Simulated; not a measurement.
# Ga on the C site in C: how the atoms around it move

Ga on the C site in C, a crystal with space group Fd3̄m: neutral, in a supercell of 128 atoms whose total spin moment was set to 1 μB. The atoms were relaxed with PBEsol.

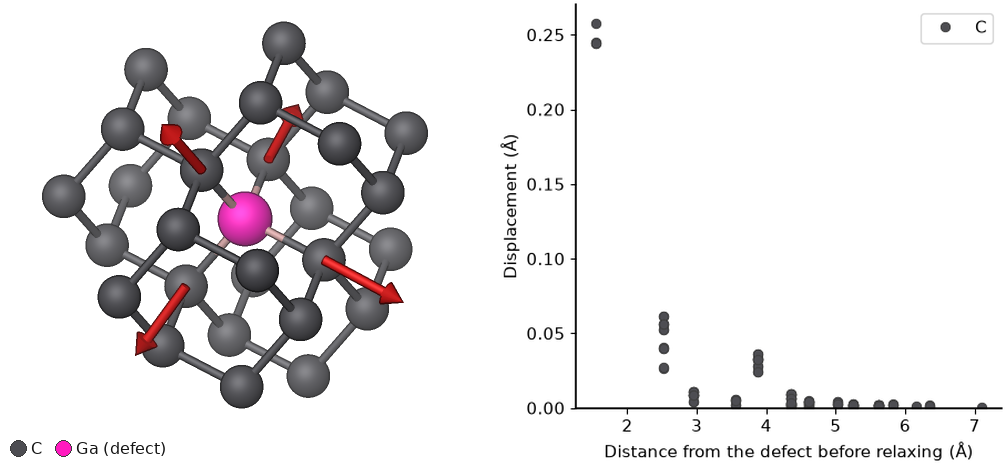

Left: the surroundings of the defect before relaxing, with arrows 6 times as long as the displacements. Right: how far each other atom moves.

The nearest neighbours of the Ga atom are four C. Their distance from it grows from 1.54 to 1.79 Å on average. The largest displacement of another atom is 0.26 Å; beyond 5.0 Å, half the shortest distance between a defect and its periodic image, no atom moves by more than 0.01 Å.

Run time: 4.9 min on 8 threads of Arm Neoverse V2, shared host (relaxation of atoms, PBEsol, spin-polarised, GaC127, 128 atoms, k-mesh 1×1×1, cutoff 420 eV).
